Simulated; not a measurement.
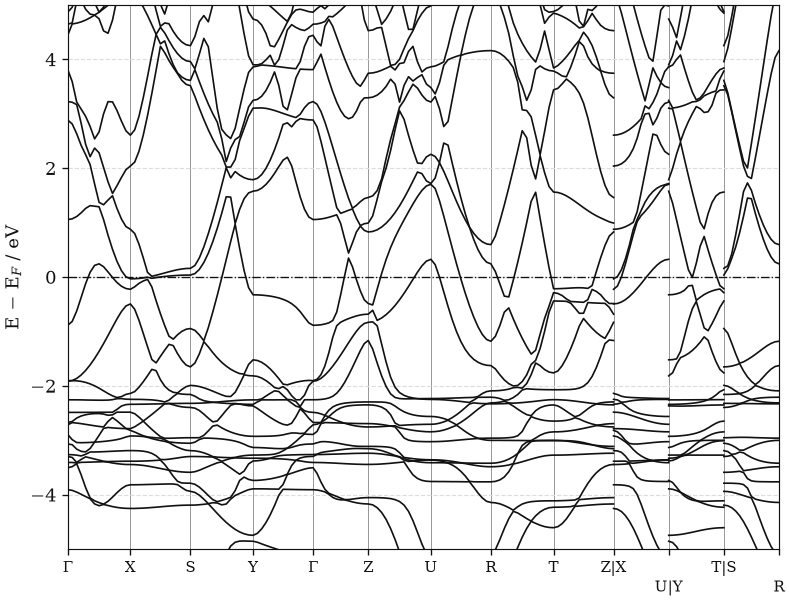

Band structure. Energies are counted from the Fermi level.

System: Al3Cu2, space group Pmmm, 5 atoms in the cell.

DFT PBE, scalar-relativistic, plane waves, PAW, no spin polarisation, 8×8×8 k mesh, Gaussian smearing of 0.1 eV.

### Metal, semiconductor or insulator?

A metal: bands cross the Fermi level along this path.

### Which levels at Y lie nearest to the Fermi level?

At Y the nearest levels lie 0.33 eV below and 1.57 eV above the Fermi level.

The structure is an invented one, so it need not be a known or stable phase.

Timing: the PBE single point behind this needed 2.2 min of wall time on one thread of Intel Xeon Platinum 8488C (Sapphire Rapids). Shared host; development build.
